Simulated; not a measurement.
# A two-dimensional sheet of GaSb of the honeycomb type: a line through an energy map

How does the energy of a two-dimensional sheet of GaSb of the honeycomb type (2 atoms in the cell) vary with lattice constant a of the sheet (both vectors scaled alike), at buckling: height of Ga1 above Sb2 = 0.604 Å?

Method: DFT PBE+D3(BJ), scalar-relativistic, plane waves, PAW.

28 further runs of the same task are left out: 28 set aside as unsound or not needed.

**1. The structure to begin with**

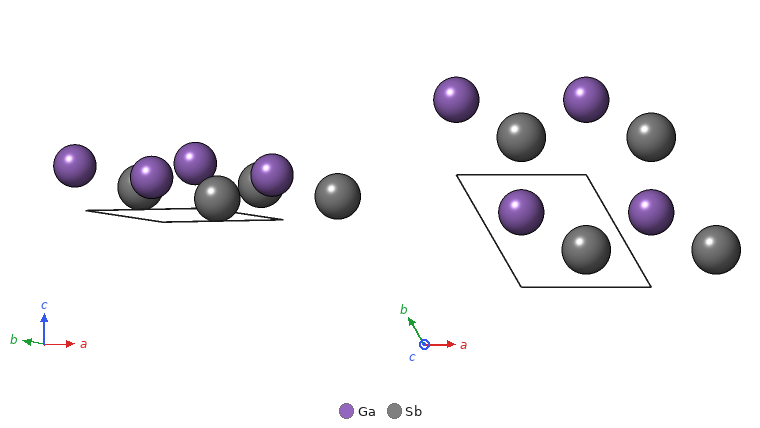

Start, viewed from the side (left, normal up) and from above (right); gallium purple, antimony grey; 2×2 surface cells, with atoms on the cell's edges repeated; the outline under the slab is one cell, and the vacuum is left out.

Coordinates:

```xyz
2
Lattice="4.0230 0.0000 0.0000 -2.0115 3.4840 0.0000 0.0000 0.0000 28.0000" Properties=species:S:1:pos:R:3 pbc="T T T"
Ga    0.0000    2.3227   14.3020
Sb    2.0115    1.1613   13.6980
```

This is the geometry of the first run shown, built on a cell relaxed beforehand with the same method.

**2. What is varied**

Atoms count from 1 in the order of the input.

The lattice constant and the buckling of a sheet are varied, nothing relaxed.

First coordinate, lattice constant a of the sheet (both vectors scaled alike): 8 values from 4.023 to 4.610 Å. Second coordinate, buckling: height of Ga1 above Sb2: 8 values from 0.000 to 1.058 Å.

Nothing else is relaxed. Points are written as (first, second).

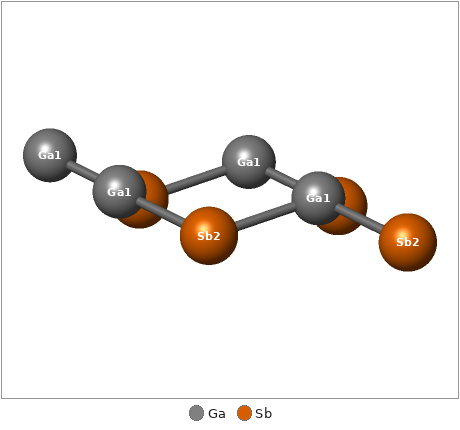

The geometry at (4.023 Å, 0.604 Å).

**3. The run at (4.023 Å, 0.604 Å)**

Along c the cell is not periodic, so the sheet has no images above or below.

The input, input.yaml:

```yaml
crystal:
  lattice:
    - [4.023, 0.0, 0.0]
    - [-2.0115, 3.4840201994, 0.0]
    - [0.0, 0.0, 28.0]
  atoms:
    - { symbol: Ga, position: [0.3333333333, 0.6666666667, 0.5107857143] }
    - { symbol: Sb, position: [0.6666666667, 0.3333333333, 0.4892142857] }
  periodic: [true, true, false]
basis:
  ecutwfc: 420
kpoints:
  mp_grid: { grid: [9, 9, 1] }
hamiltonian:
  xc: pbe
  dispersion: d3bj
scf:
  occupations: { method: gaussian, width: 0.01 }
output:
  forces: true
  stress: true
  eigenvalues: true
```

On the command line:

```console
dft run input.yaml --threads 1 --pin off --max-ram 3072MiB --backend cpu --events-out ev --progress --plain --runs-dir out
```

What it wrote, cut to the lines that bear on the results:

```text
Warning: RAYON_NUM_THREADS=1 ignored (pool sized by the plan → 1); use --threads N
[...]
Pseudopotentials: kind: paw
Pseudopotential: Ga, paw, valence charge 13, recommended cutoff 420 eV (normal), Ga.paw
Pseudopotential: Sb, paw, valence charge 15, recommended cutoff 420 eV (normal), Sb.paw
Functional definition: PBE
[...]
Crystal: 2 atoms, lattice volume = 392.454 Å³
Basis set: ecut = 420 eV, 7689 PW (Γ), exchange–correlation on 54×54×384 points (8 copies of the dense FFT grid, shifted against one another)
Bands: 18, of which v1, the nominal top of the filled ones, is band 14 counted from 1 (13 counted from 0)
Symmetry: 6 space group operations
Space group: P3m1 (ITA 156), of the structure as read, at distance tolerance 7.3e-5 Å
k-points: 12 of 81 (time reversal used)
[...]
SCF iter   1: F=—  HF=-10266.815411 eV  |F-HF|=—  |Δ(HF+E_count)|=         —  Δρ=6.18e-4  dr2=3.01e-3  ethr=1.77e-3  ⟨swp⟩=12.9  Hψ=1750  notcnv=0
[...]
SCF iter   8: F=-10266.818459 eV  HF=-10266.818459 eV  |F-HF|=3.69e-8  |Δ(HF+E_count)|=   1.21e-7  Δρ=7.92e-7  dr2=1.97e-9  ethr=9.99e-11  ⟨swp⟩=5.7  Hψ=1043  notcnv=0
[...]
SCF converged after 8 iterations
an eigenvalue changed by more than its tolerance at an iteration that met the thresholds in force, so the SCF went on 1 time: the last check found none over its tolerance
Free energy (F): -10266.818459 eV
[...]
E sigma→0 (E₀):  -10266.818459 eV
Fermi energy:    -4.014769 eV
[...]
--- Forces (eV/Å), atoms counted from 1 ---
  atom   1  Ga     0.00000000    -0.00000000     1.04104722
  atom   2  Sb    -0.00000000     0.00000000    -1.04104770
[...]
--- 2D stress c σ (N/m, compression-positive) ---
        7.959962       0.000000       0.000000
        0.000000       7.959962       0.000000
        0.000000       0.000000       0.000000
  P = ½ c Tr σ = 7.9600 N/m
--- Band table (eV; the first three rows and the last of 12) ---
  k-point 0: bands = ["-32.9317", "-32.9317", "-32.8588", "-32.8449", "-32.8449", "-19.5630", "-19.5021", "-19.5021", "-19.4289", "-19.4289", "-15.8004", "-7.6045", "-4.5618", "-4.5618", "-2.4297", "-1.8588 (-1.8588°)", "-0.2739", "-0.0590"]
[...]
  ° read free of the cell's end (the report's vacuum.weakly_bound_levels)
```

Wall time 11 s (1 thread of Arm Neoverse V1, shared host); peak memory 0.47 GiB.

This gives gap on the mesh 1.09 eV; ionisation potential 4.32 eV (top face), 4.80 eV (bottom face); electron affinity 3.23 eV (top face), 3.71 eV (bottom face).

**4. Point (4.106 Å, 0.604 Å)**

Edit input.yaml of step 3 so:

```diff
@@ -2,4 +2,4 @@
   lattice:
-    - [4.023, 0.0, 0.0]
-    - [-2.0115, 3.4840201994, 0.0]
+    - [4.106, 0.0, 0.0]
+    - [-2.053, 3.5559003079, 0.0]
     - [0.0, 0.0, 28.0]
```

On the command line:

```console
dft run input.yaml --threads 1 --pin off --max-ram 3072MiB --backend cpu --events-out ev --progress --plain --runs-dir out
```

What it wrote, cut to the lines that bear on the results:

```text
Warning: RAYON_NUM_THREADS=1 ignored (pool sized by the plan → 1); use --threads N
[...]
[... 4 set-up lines as earlier in the session ...]
[...]
Crystal: 2 atoms, lattice volume = 408.815 Å³
Basis set: ecut = 420 eV, 7929 PW (Γ), exchange–correlation on 60×60×384 points (8 copies of the dense FFT grid, shifted against one another)
Bands: 18, of which v1, the nominal top of the filled ones, is band 14 counted from 1 (13 counted from 0)
[... 1 set-up line as earlier in the session ...]
Space group: P3m1 (ITA 156), of the structure as read, at distance tolerance 7.4e-5 Å
k-points: 12 of 81 (time reversal used)
[...]
SCF iter   1: F=—  HF=-10267.057182 eV  |F-HF|=—  |Δ(HF+E_count)|=         —  Δρ=7.19e-4  dr2=4.26e-3  ethr=1.77e-3  ⟨swp⟩=12.3  Hψ=1682  notcnv=0
[...]
SCF iter   7: F=-10267.058963 eV  HF=-10267.058963 eV  |F-HF|=4.27e-8  |Δ(HF+E_count)|=   1.82e-6  Δρ=3.03e-6  dr2=4.08e-8  ethr=3.57e-10  ⟨swp⟩=9.0  Hψ=1531  notcnv=0
[...]
SCF converged after 7 iterations
Free energy (F): -10267.058963 eV
[...]
E sigma→0 (E₀):  -10267.058963 eV
Fermi energy:    -4.117764 eV
[...]
--- Forces (eV/Å), atoms counted from 1 ---
  atom   1  Ga     0.00000000    -0.00000000     0.74878329
  atom   2  Sb    -0.00000000     0.00000000    -0.74872469
[...]
--- 2D stress c σ (N/m, compression-positive) ---
        5.332092      -0.000000       0.000000
        0.000000       5.332092       0.000000
        0.000000       0.000000       0.000000
  P = ½ c Tr σ = 5.3321 N/m
--- Band table (eV; the first three rows and the last of 12) ---
  k-point 0: bands = ["-32.9623", "-32.9623", "-32.8935", "-32.8839", "-32.8839", "-19.5650", "-19.5024", "-19.5024", "-19.4438", "-19.4438", "-15.5852", "-7.5079", "-4.7368", "-4.7368", "-2.9616", "-1.8469", "-0.2734", "-0.2734"]
[...]
  ° read free of the cell's end (the report's vacuum.weakly_bound_levels)
```

It took 9.5 s on 1 thread of Arm Neoverse V1, shared host; peak memory 0.49 GiB.

Read from this run: gap on the mesh 1.24 eV; ionisation potential 4.50 eV (top face), 4.97 eV (bottom face); electron affinity 3.26 eV (top face), 3.74 eV (bottom face).

**5. Grid point (4.190 Å, 0.604 Å)**

Edit input.yaml of step 4 so:

```diff
@@ -2,4 +2,4 @@
   lattice:
-    - [4.106, 0.0, 0.0]
-    - [-2.053, 3.5559003079, 0.0]
+    - [4.19, 0.0, 0.0]
+    - [-2.095, 3.6286464419, 0.0]
     - [0.0, 0.0, 28.0]
```

On the command line:

```console
dft run input.yaml --threads 1 --pin off --max-ram 3072MiB --backend cpu --events-out ev --progress --plain --runs-dir out
```

What it wrote, cut to the lines that bear on the results:

```text
Warning: RAYON_NUM_THREADS=1 ignored (pool sized by the plan → 1); use --threads N
[...]
[... 4 set-up lines as earlier in the session ...]
[...]
Crystal: 2 atoms, lattice volume = 425.713 Å³
Basis set: ecut = 420 eV, 8199 PW (Γ), exchange–correlation on 60×60×384 points (8 copies of the dense FFT grid, shifted against one another)
Bands: 18, of which v1, the nominal top of the filled ones, is band 14 counted from 1 (13 counted from 0)
[... 1 set-up line as earlier in the session ...]
Space group: P3m1 (ITA 156), of the structure as read, at distance tolerance 7.5e-5 Å
k-points: 12 of 81 (time reversal used)
[...]
SCF iter   1: F=—  HF=-10267.217144 eV  |F-HF|=—  |Δ(HF+E_count)|=         —  Δρ=8.65e-4  dr2=7.02e-3  ethr=1.77e-3  ⟨swp⟩=11.6  Hψ=1619  notcnv=0
[...]
SCF iter   8: F=-10267.217941 eV  HF=-10267.217941 eV  |F-HF|=3.66e-8  |Δ(HF+E_count)|=   3.98e-7  Δρ=1.67e-6  dr2=1.35e-8  ethr=3.57e-10  ⟨swp⟩=13.2  Hψ=1272  notcnv=0
[...]
SCF converged after 8 iterations
Free energy (F): -10267.217941 eV
[...]
E sigma→0 (E₀):  -10267.217941 eV
Fermi energy:    -4.205608 eV
[...]
--- Forces (eV/Å), atoms counted from 1 ---
  atom   1  Ga     0.00000000     0.00000000     0.52280679
  atom   2  Sb     0.00000000    -0.00000000    -0.52283784
[...]
--- 2D stress c σ (N/m, compression-positive) ---
        3.195780       0.000000       0.000000
        0.000000       3.195780       0.000000
        0.000000       0.000000       0.000000
  P = ½ c Tr σ = 3.1958 N/m
--- Band table (eV; the first three rows and the last of 12) ---
  k-point 0: bands = ["-32.9941", "-32.9941", "-32.9274", "-32.9216", "-32.9216", "-19.5726", "-19.5095", "-19.5095", "-19.4595", "-19.4595", "-15.3755", "-7.4262", "-4.8857", "-4.8857", "-3.4510", "-1.8290", "-0.4680", "-0.4680"]
[...]
  ° read free of the cell's end (the report's vacuum.weakly_bound_levels)
```

Wall time 11 s (1 thread of Arm Neoverse V1, shared host); peak memory 0.5 GiB.

From the log: gap on the mesh 1.36 eV; ionisation potential 4.65 eV (top face), 5.12 eV (bottom face); electron affinity 3.29 eV (top face), 3.76 eV (bottom face).

**6. The run at (4.274 Å, 0.604 Å)**

Edit input.yaml of step 5 so:

```diff
@@ -2,4 +2,4 @@
   lattice:
-    - [4.19, 0.0, 0.0]
-    - [-2.095, 3.6286464419, 0.0]
+    - [4.274, 0.0, 0.0]
+    - [-2.137, 3.7013925758, 0.0]
     - [0.0, 0.0, 28.0]
```

On the command line:

```console
dft run input.yaml --threads 1 --pin off --max-ram 3072MiB --backend cpu --events-out ev --progress --plain --runs-dir out
```

What it wrote, cut to the lines that bear on the results:

```text
[...]
SCF converged after 8 iterations
Free energy (F): -10267.306725 eV
[...]
E sigma→0 (E₀):  -10267.306725 eV
Fermi energy:    -4.404938 eV
[...]
--- Forces (eV/Å), atoms counted from 1 ---
  atom   1  Ga    -0.00000000    -0.00000000     0.35348346
  atom   2  Sb     0.00000000     0.00000000    -0.35351270
[...]
--- 2D stress c σ (N/m, compression-positive) ---
        1.496159      -0.000000       0.000000
        0.000000       1.496159       0.000000
        0.000000       0.000000       0.000000
  P = ½ c Tr σ = 1.4962 N/m
--- Band table (eV; the first three rows and the last of 12) ---
  k-point 0: bands = ["-33.0248", "-33.0248", "-32.9586", "-32.9563", "-32.9563", "-19.5833", "-19.5214", "-19.5214", "-19.4740", "-19.4740", "-15.1739", "-7.3633", "-5.0094", "-5.0094", "-3.8841", "-1.8125", "-0.6422", "-0.6422"]
[...]
  ° read free of the cell's end (the report's vacuum.weakly_bound_levels)
```

Run time: 12 s. Hardware: 1 thread of Arm Neoverse V1, shared host; peak memory 0.5 GiB.

Read from this run: gap on the mesh 1.04 eV; ionisation potential 4.69 eV (top face), 5.16 eV (bottom face); electron affinity 3.65 eV (top face), 4.12 eV (bottom face).

**7. Grid point (4.358 Å, 0.604 Å)**

Edit input.yaml of step 6 so:

```diff
@@ -2,4 +2,4 @@
   lattice:
-    - [4.274, 0.0, 0.0]
-    - [-2.137, 3.7013925758, 0.0]
+    - [4.358, 0.0, 0.0]
+    - [-2.179, 3.7741387097, 0.0]
     - [0.0, 0.0, 28.0]
```

On the command line:

```console
dft run input.yaml --threads 1 --pin off --max-ram 3072MiB --backend cpu --events-out ev --progress --plain --runs-dir out
```

What it wrote, cut to the lines that bear on the results:

```text
[...]
SCF converged after 8 iterations
an eigenvalue changed by more than its tolerance at an iteration that met the thresholds in force, so the SCF went on 1 time: the last check found none over its tolerance
Free energy (F): -10267.337997 eV
[...]
E sigma→0 (E₀):  -10267.337997 eV
Fermi energy:    -4.596490 eV
[...]
--- Forces (eV/Å), atoms counted from 1 ---
  atom   1  Ga     0.00000000    -0.00000000     0.22912326
  atom   2  Sb     0.00000000     0.00000000    -0.22914633
[...]
--- 2D stress c σ (N/m, compression-positive) ---
        0.158648       0.000000       0.000000
        0.000000       0.158648       0.000000
        0.000000       0.000000       0.000000
  P = ½ c Tr σ = 0.1586 N/m
--- Band table (eV; the first three rows and the last of 12) ---
  k-point 0: bands = ["-33.0542", "-33.0542", "-32.9882", "-32.9882", "-32.9872", "-19.5951", "-19.5358", "-19.5358", "-19.4866", "-19.4866", "-14.9803", "-7.3225", "-5.1103", "-5.1103", "-4.2584", "-1.7984", "-0.7979", "-0.7979"]
[...]
  ° read free of the cell's end (the report's vacuum.weakly_bound_levels)
```

Run time: 16 s. Hardware: 1 thread of Arm Neoverse V1, shared host; peak memory 0.52 GiB.

Read from this run: gap on the mesh 0.68 eV (a mesh can miss band crossings, so it may be none).

**8. Grid point (4.442 Å, 0.604 Å)**

Edit input.yaml of step 7 so:

```diff
@@ -2,4 +2,4 @@
   lattice:
-    - [4.358, 0.0, 0.0]
-    - [-2.179, 3.7741387097, 0.0]
+    - [4.442, 0.0, 0.0]
+    - [-2.221, 3.8468848436, 0.0]
     - [0.0, 0.0, 28.0]
```

On the command line:

```console
dft run input.yaml --threads 1 --pin off --max-ram 3072MiB --backend cpu --events-out ev --progress --plain --runs-dir out
```

What it wrote, cut to the lines that bear on the results:

```text
[...]
SCF converged after 8 iterations
an eigenvalue changed by more than its tolerance at an iteration that met the thresholds in force, so the SCF went on 1 time: the last check found none over its tolerance
Free energy (F): -10267.322632 eV
[...]
E sigma→0 (E₀):  -10267.322632 eV
Fermi energy:    -4.754806 eV
[...]
--- Forces (eV/Å), atoms counted from 1 ---
  atom   1  Ga     0.00000000     0.00000000     0.13981241
  atom   2  Sb    -0.00000000    -0.00000000    -0.13982973
[...]
--- 2D stress c σ (N/m, compression-positive) ---
       -0.879219       0.000000       0.000000
        0.000000      -0.879219       0.000000
        0.000000       0.000000       0.000000
  P = ½ c Tr σ = -0.8792 N/m
--- Band table (eV; the first three rows and the last of 12) ---
  k-point 0: bands = ["-33.0810", "-33.0810", "-33.0162", "-33.0162", "-33.0124", "-19.6062", "-19.5501", "-19.5501", "-19.4968", "-19.4968", "-14.7944", "-7.3073", "-5.1909", "-5.1909", "-4.5717", "-1.7873", "-0.9365", "-0.9365"]
[...]
  ° read free of the cell's end (the report's vacuum.weakly_bound_levels)
```

It took 15 s on 1 thread of Arm Neoverse V1, shared host; peak memory 0.52 GiB.

From the log: gap on the mesh 0.37 eV (a mesh can miss band crossings, so it may be none).

**9. Point (4.526 Å, 0.604 Å)**

Edit input.yaml of step 8 so:

```diff
@@ -2,4 +2,4 @@
   lattice:
-    - [4.442, 0.0, 0.0]
-    - [-2.221, 3.8468848436, 0.0]
+    - [4.526, 0.0, 0.0]
+    - [-2.263, 3.9196309775, 0.0]
     - [0.0, 0.0, 28.0]
```

On the command line:

```console
dft run input.yaml --threads 1 --pin off --max-ram 3072MiB --backend cpu --events-out ev --progress --plain --runs-dir out
```

What it wrote, cut to the lines that bear on the results:

```text
[...]
SCF converged after 7 iterations
Free energy (F): -10267.269923 eV
[...]
E sigma→0 (E₀):  -10267.269923 eV
Fermi energy:    -4.879427 eV
[...]
--- Forces (eV/Å), atoms counted from 1 ---
  atom   1  Ga     0.00000000     0.00000000     0.07726017
  atom   2  Sb     0.00000000    -0.00000000    -0.07723360
[...]
--- 2D stress c σ (N/m, compression-positive) ---
       -1.670207       0.000000       0.000000
        0.000000      -1.670207       0.000000
        0.000000       0.000000       0.000000
  P = ½ c Tr σ = -1.6702 N/m
--- Band table (eV; the first three rows and the last of 12) ---
  k-point 0: bands = ["-33.1047", "-33.1047", "-33.0405", "-33.0405", "-33.0341", "-19.6150", "-19.5623", "-19.5623", "-19.5040", "-19.5040", "-14.6161", "-7.3213", "-5.2534", "-5.2534", "-4.8227", "-1.7799", "-1.0595", "-1.0595"]
[...]
  ° read free of the cell's end (the report's vacuum.weakly_bound_levels)
```

Run time: 13 s. Hardware: 1 thread of Arm Neoverse V1, shared host; peak memory 0.54 GiB.

Read from this run: gap on the mesh 0.11 eV (a mesh can miss band crossings, so it may be none).

**10. The run at (4.610 Å, 0.604 Å)**

Edit input.yaml of step 9 so:

```diff
@@ -2,4 +2,4 @@
   lattice:
-    - [4.526, 0.0, 0.0]
-    - [-2.263, 3.9196309775, 0.0]
+    - [4.61, 0.0, 0.0]
+    - [-2.305, 3.9923771114, 0.0]
     - [0.0, 0.0, 28.0]
```

On the command line:

```console
dft run input.yaml --threads 1 --pin off --max-ram 3072MiB --backend cpu --events-out ev --progress --plain --runs-dir out
```

What it wrote, cut to the lines that bear on the results:

```text
Warning: RAYON_NUM_THREADS=1 ignored (pool sized by the plan → 1); use --threads N
[...]
[... 4 set-up lines as earlier in the session ...]
[...]
Crystal: 2 atoms, lattice volume = 515.336 Å³
Basis set: ecut = 420 eV, 10131 PW (Γ), exchange–correlation on 64×64×384 points (8 copies of the dense FFT grid, shifted against one another)
Bands: 18, of which v1, the nominal top of the filled ones, is band 14 counted from 1 (13 counted from 0)
[... 1 set-up line as earlier in the session ...]
Space group: P3m1 (ITA 156), of the structure as read, at distance tolerance 8.0e-5 Å
k-points: 12 of 81 (time reversal used)
[...]
SCF iter   1: F=—  HF=-10267.193396 eV  |F-HF|=—  |Δ(HF+E_count)|=         —  Δρ=1.05e-3  dr2=2.12e-2  ethr=1.77e-3  ⟨swp⟩=10.2  Hψ=1461  notcnv=0
[...]
SCF iter   7: F=-10267.189715 eV  HF=-10267.189715 eV  |F-HF|=3.42e-8  |Δ(HF+E_count)|=   5.40e-9  Δρ=2.08e-6  dr2=2.28e-8  ethr=3.57e-10  ⟨swp⟩=8.3  Hψ=1362  notcnv=0
[...]
SCF converged after 7 iterations
Free energy (F): -10267.189715 eV
[...]
E sigma→0 (E₀):  -10267.189646 eV
Entropy (-TS):   -0.000139 eV (-0.070 meV/atom)
Fermi energy:    -4.930737 eV
[...]
--- Forces (eV/Å), atoms counted from 1 ---
  atom   1  Ga     0.00000000    -0.00000000    -0.03615971
  atom   2  Sb     0.00000000     0.00000000     0.03613746
[...]
--- 2D stress c σ (N/m, compression-positive) ---
       -2.158066       0.000000       0.000000
        0.000000      -2.158066       0.000000
        0.000000       0.000000       0.000000
  P = ½ c Tr σ = -2.1581 N/m
--- Band table (eV; the first three rows and the last of 12) ---
  k-point 0: bands = ["-33.1183", "-33.1183", "-33.0573", "-33.0573", "-33.0496", "-19.5909", "-19.5419", "-19.5419", "-19.4806", "-19.4806", "-14.4339", "-7.3616", "-5.2862", "-5.2862", "-4.9945", "-1.7733", "-1.1542", "-1.1542"]
[...]
  ° read free of the cell's end (the report's vacuum.weakly_bound_levels)
```

Run time: 12 s. Hardware: 1 thread of Arm Neoverse V1, shared host; peak memory 0.54 GiB.

Read from this run: work function 4.72 eV (top face), 5.14 eV (bottom face).

**11. What came out**

| lattice constant a of the sheet (both vectors scaled alike) (Å) | step | energy (meV/atom) | slope (meV/atom per Å) | band gap on the k-mesh (eV) |
| --- | --- | --- | --- | --- |
| 4.023 | 3 | 260 | −1731 | 1.09 |
| 4.106 | 4 | 140 | −1183 | 1.24 |
| 4.190 | 5 | 60 | −724 | 1.36 |
| 4.274 | 6 | 16 | −346 | 1.04 |
| 4.358 | 7 | 0 | −37 | 0.68 |
| 4.442 | 8 | 8 | 211 | 0.37 |
| 4.526 | 9 | 34 | 409 | 0.11 |
| 4.610 | 10 | 74 | 538 | 0.00 |

Energies count from the lowest point of the line. Slopes come from the forces (and the stress, where the cell changes), not from differences of energies.

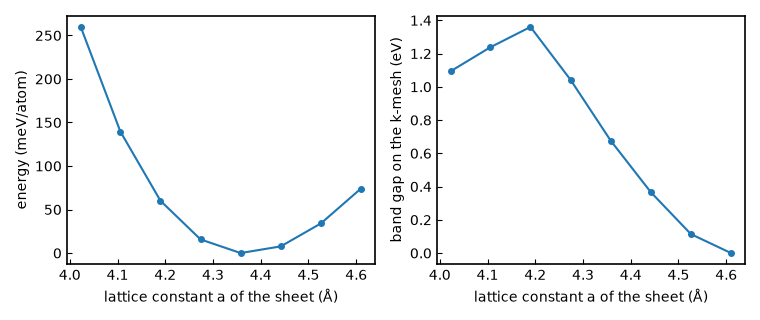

Energy and band gap on the k-mesh along the line.

What this shows: Along the line the energy is lowest at 4.358 Å. Energies and slopes round the minimum, fitted together, put the minimum at 4.3693 Å, with a curvature of about 3200 meV/atom per Å². The well is lopsided: two grid steps out, the energy rises by 60 meV/atom towards smaller values and 34 meV/atom towards larger ones. The highest point computed, at 4.023 Å, lies 260 meV/atom above the lowest. The gap on the mesh reads zero on part of the line; semilocal functionals close small gaps early. This is one cut through a surface in two coordinates; the map's lowest point lies off it. The gap on the mesh closes on part of the grid. Spin-orbit coupling is left out, which matters for the bands of Sb.
